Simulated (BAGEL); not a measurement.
# HF/6-31G(d) (density fitting with qzvpp-jkfit, spherical functions) run of CuNH2 (SMILES [NH2][Cu])

Aim: the vertical ionisation energy of CuNH2 at HF/6-31G* (density fitting with qzvpp-jkfit, spherical functions), from 2 runs. 

Program for the calculation: BAGEL 1.2.2.

9 further runs of the same task are left out: 7 that didn't finish, 2 set aside as unsound or not needed.

## Step 1: The system as given

CuNH2: 4 atoms, total charge 0, spin state singlet. SMILES: `[NH2][Cu]`. The shape is that of a PBE0-D4/def2-TZVP optimisation.

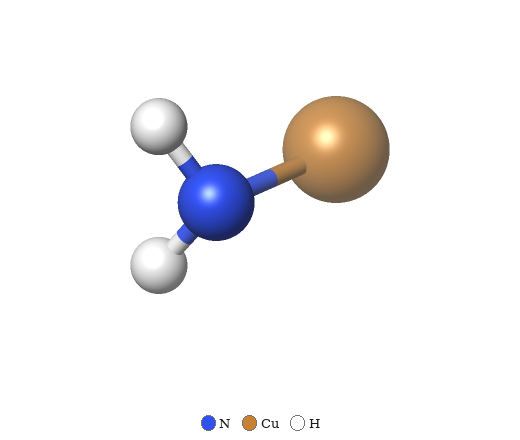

Viewed from a chosen angle; nitrogen blue, copper orange, hydrogen white.

## Step 2: The energy at HF/6-31G(d) (density fitting with qzvpp-jkfit, spherical functions)

File job.json:

```json
{ "bagel" : [

{
  "title" : "molecule",
  "basis" : "6-31gs.json",
  "df_basis" : "qzvpp-jkfit",
  "angstrom" : true,
  "geometry" : [
    { "atom" : "N", "xyz" : [   -0.277300,    0.250900,    0.117500 ] },
    { "atom" : "Cu", "xyz" : [    1.383600,   -0.301600,    0.652600 ] },
    { "atom" : "H", "xyz" : [   -0.862400,   -0.581500,    0.055500 ] },
    { "atom" : "H", "xyz" : [   -0.188400,    0.571900,   -0.845900 ] }
  ]
},
{ "title" : "hf" },
{ "title" : "print", "file" : "orbitals.molden", "orbitals" : true }

]}
```

The basis set 6-31G* is read from a file made from the Basis Set Exchange's data (not shown).

Command:

```
$ BAGEL_NUM_THREADS=1 BAGEL job.json > job.out
```

Standard output:

```text
* using 1 threads per process

  ===============================================================
  ===============================================================

  *** Geometry ***

  { "atom" : "N", "xyz" : [     -0.524021,      0.474132,      0.222043 ] },
  { "atom" : "Cu", "xyz" : [      2.614625,     -0.569941,      1.233235 ] },
  { "atom" : "H", "xyz" : [     -1.629700,     -1.098876,      0.104880 ] },
  { "atom" : "H", "xyz" : [     -0.356024,      1.080734,     -1.598519 ] },

  Number of auxiliary basis functions:      377

  Since a DF basis is specified, we compute 2- and 3-index integrals:
    o Being stored without compression. Storage requirement is 0.008 GB

  Number of basis functions:       52
  Number of electrons      :       38

    * METHOD: MOLECULE                             0.19

  *** RHF ***

  === Nuclear Repulsion ===
    79.3977253236

      * DIIS with orbital gradients will be used.

  === RHF iteration (6-31gs.json) ===
      0      -1693.71413948          0.05091802           0.03
      1      -1693.33094303          0.07204075           0.03
      2      -1694.16876603          0.00839139           0.03
      3      -1694.18190631          0.00296727           0.03
      4      -1694.18441749          0.00073344           0.03
      5      -1694.18503981          0.00040387           0.03
      6      -1694.18524168          0.00021726           0.03
      7      -1694.18531610          0.00015473           0.03
      8      -1694.18536324          0.00005854           0.03
      9      -1694.18536619          0.00004213           0.03
     10      -1694.18536833          0.00001391           0.03
     11      -1694.18536848          0.00000525           0.03
     12      -1694.18536850          0.00000226           0.03
     13      -1694.18536850          0.00000116           0.03
     14      -1694.18536850          0.00000030           0.03
     15      -1694.18536850          0.00000007           0.03
     16      -1694.18536850          0.00000004           0.03
     17      -1694.18536850          0.00000003           0.03
     18      -1694.18536850          0.00000001           0.03
     19      -1694.18536850          0.00000001           0.03
    * SCF iteration converged.

    * Permanent dipole moment:
           (   -1.557068,     0.790942,    -0.152390) a.u.

    * METHOD: HF                                   0.76

    * METHOD: PRINT                                0.01

  ===============================================================
```

Run time: 1.2 s. Hardware: 1 thread of Intel Xeon Platinum 8259CL at 2.50GHz (Skylake/Cascade Lake), shared host; peak memory 0.08 GiB.

## Step 3: The doublet cation at the same level

File calc.json:

```json
{ "bagel": [

{
  "title": "molecule",
  "basis": "6-31gs.json",
  "df_basis": "qzvpp-jkfit",
  "angstrom": "true",
  "geometry": [
    { "atom": "N", "xyz": [      -0.277300,       0.250900,       0.117500 ] },
    { "atom": "Cu", "xyz": [       1.383600,      -0.301600,       0.652600 ] },
    { "atom": "H", "xyz": [      -0.862400,      -0.581500,       0.055500 ] },
    { "atom": "H", "xyz": [      -0.188400,       0.571900,      -0.845900 ] }
  ]
},

{
  "title": "uhf",
  "charge": 1,
  "nopen": 1
},

{
  "title": "print",
  "file": "orbitals.molden",
  "orbitals": "true"
}

]}
```

The basis set 6-31G* is read from a file made from the Basis Set Exchange's data (not shown).

Command:

```
$ BAGEL_NUM_THREADS=1 BAGEL calc.json > calc.out
```

Standard output:

```text
* using 1 threads per process

  ===============================================================
  ===============================================================

  *** Geometry ***

  { "atom" : "N", "xyz" : [     -0.524021,      0.474132,      0.222043 ] },
  { "atom" : "Cu", "xyz" : [      2.614625,     -0.569941,      1.233235 ] },
  { "atom" : "H", "xyz" : [     -1.629700,     -1.098876,      0.104880 ] },
  { "atom" : "H", "xyz" : [     -0.356024,      1.080734,     -1.598519 ] },

  Number of auxiliary basis functions:      377

  Since a DF basis is specified, we compute 2- and 3-index integrals:
    o Being stored without compression. Storage requirement is 0.008 GB

  Number of basis functions:       52
  Number of electrons      :       38

    * METHOD: MOLECULE                             0.20

  *** Open-shell HF ***

  === Nuclear Repulsion ===
    79.3977253236

      * DIIS with orbital gradients will be used.

  === UHF iteration (6-31gs.json) ===
      0      -1693.61422573          0.08834203           0.07
      1      -1693.51207105          0.10748475           0.09
      2      -1693.56341397          0.09899791           0.08
      3      -1693.95774174          0.00382015           0.08
      4      -1693.95993282          0.00172637           0.08
      5      -1693.96080911          0.00094603           0.08
      6      -1693.96129456          0.00047258           0.08
      7      -1693.96144573          0.00021796           0.07
      8      -1693.96147915          0.00011445           0.06
      9      -1693.96148835          0.00005002           0.06
     10      -1693.96149063          0.00003662           0.06
     11      -1693.96149113          0.00001340           0.06
     12      -1693.96149167          0.00000554           0.06
     13      -1693.96149195          0.00000404           0.06
     14      -1693.96149210          0.00000346           0.06
     15      -1693.96149229          0.00000326           0.09
     16      -1693.96149242          0.00000285           0.09
     17      -1693.96149247          0.00000288           0.09
     18      -1693.96149251          0.00000255           0.09
     19      -1693.96149259          0.00000174           0.09
     20      -1693.96149261          0.00000111           0.11
     21      -1693.96149261          0.00000066           0.10
     22      -1693.96149262          0.00000053           0.06
     23      -1693.96149262          0.00000033           0.05
     24      -1693.96149262          0.00000026           0.06
     25      -1693.96149262          0.00000016           0.05
     26      -1693.96149262          0.00000011           0.07
     27      -1693.96149262          0.00000007           0.05
     28      -1693.96149262          0.00000004           0.05
     29      -1693.96149262          0.00000003           0.05
     30      -1693.96149262          0.00000002           0.05
     31      -1693.96149262          0.00000001           0.05
     32      -1693.96149262          0.00000001           0.05
    * SCF iteration converged.

    * S^2 (UHF) is 0.7731

    * Permanent dipole moment:
           (   -0.069861,     0.447228,     0.519987) a.u.

    * METHOD: UHF                                  2.52

    * METHOD: PRINT                                0.01

  ===============================================================
```

Run time: 3.3 s. Hardware: 1 thread of Intel Xeon Platinum 8259CL at 2.50GHz (Skylake/Cascade Lake), shared host; peak memory 0.08 GiB.

## Step 4: Results

At HF/6-31G* (density fitting with qzvpp-jkfit, spherical functions):

| quantity | value |
| --- | --- |
| singlet CuNH2: total energy | -1694.18537 Eh |
| singlet CuNH2: dipole moment | 4.46 D |
| singlet CuNH2: HOMO energy | -8.23 eV |
| singlet CuNH2: LUMO energy | 0.73 eV |
| singlet CuNH2: HOMO–LUMO gap | 8.96 eV |
| doublet cation: total energy | -1693.96149 Eh |
| doublet cation: ⟨S²⟩ | 0.773 |
| vertical ionisation energy (to the doublet cation) | 6.092 eV |

**Reading.** The vertical ionisation energy comes to 6.09 eV (588 kJ/mol). The negative HOMO energy of the first species, 8.23 eV, lies 2.14 eV above that difference.
